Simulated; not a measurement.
Tl$_{2}$BiN$_{3}$

```
Tl Bi N
1.0
     3.50758    0.00000    0.00000
    -1.75379    3.03765    0.00000
     0.00000    0.00000    8.53070
Tl Bi N
2 1 3
Direct
  0.33333 0.66667 0.83840
  0.66667 0.33333 0.16160
  0.00000 0.00000 0.50000
  0.33333 0.66667 0.33169
  0.66667 0.33333 0.66831
  0.00000 0.00000 0.00000
```

Space group P-3m1; a cell that goes back to a database of computed crystals (as listed there, or changed since), not necessarily the ambient phase; started from the Sn2GeTe3-164 prototype, which need not be the ambient phase.

Theory: DFT, r2SCAN+rVV10, plane waves, PAW.

Core electrons are frozen (PAW), and the valence fields are smoothed inside the atomic spheres.

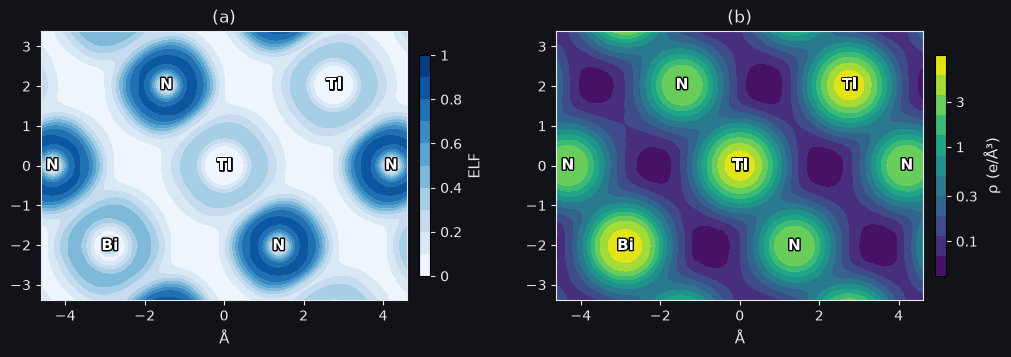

Figure 1. (a) electron localisation function; (b) valence electron density on the (110) plane of the conventional cell.

> What do the fields say about this system?

Atoms in the plane: Tl, Bi and N. Tl–N (2.45 Å): ρ is about 0.39 e/Å³ halfway; the ELF peaks at about 0.80 in the valence shell of N, 0.6 Å from its nucleus, and drops to about 0.20 between the two atoms; no shared electron pair shows on this line. Bi–N (2.48 Å): ρ at the midpoint is about 0.4 e/Å³; the ELF peaks at about 0.80 in the valence shell of N, 0.7 Å from its nucleus, and drops to about 0.25 between the two atoms. Tl–N (2.49 Å): ρ at the midpoint is about 0.36 e/Å³; the ELF peaks at about 0.85 in the valence shell of N, 0.7 Å from its nucleus, and drops to about 0.20 between the two atoms: no localised pair shows between them. Between the atoms the lowest density in this plane is 0.04 e/Å³. The features right at Bi lie inside the PAW spheres, where the map follows smoothed inner orbitals and isn't to be read closely.

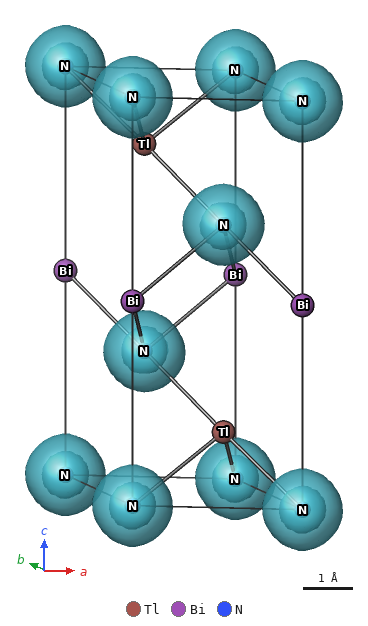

Figure 2. Isosurface of the ELF at 0.75 (cyan), seen at an oblique angle. Core shells and regions of very low density are left out. Sticks mark near contacts.

> What do the ELF domains correspond to?

The surface consists of three regions wrapped around N (the valence shell of each), counted in one cell of 6 atoms. Any copies at cell faces, edges or corners count once.

The r2SCAN+rVV10 relaxation behind this (6 atoms in its input) took 1.8 min of wall time on 2 threads of Arm Neoverse V1, with a peak memory of 0.84 GiB. Launch command: `dft run input.yaml --threads 2 --pin off --max-ram 2211MiB --backend cpu --events-out ev --progress --plain --runs-dir out`. The host was shared with other jobs. The program was a development build.
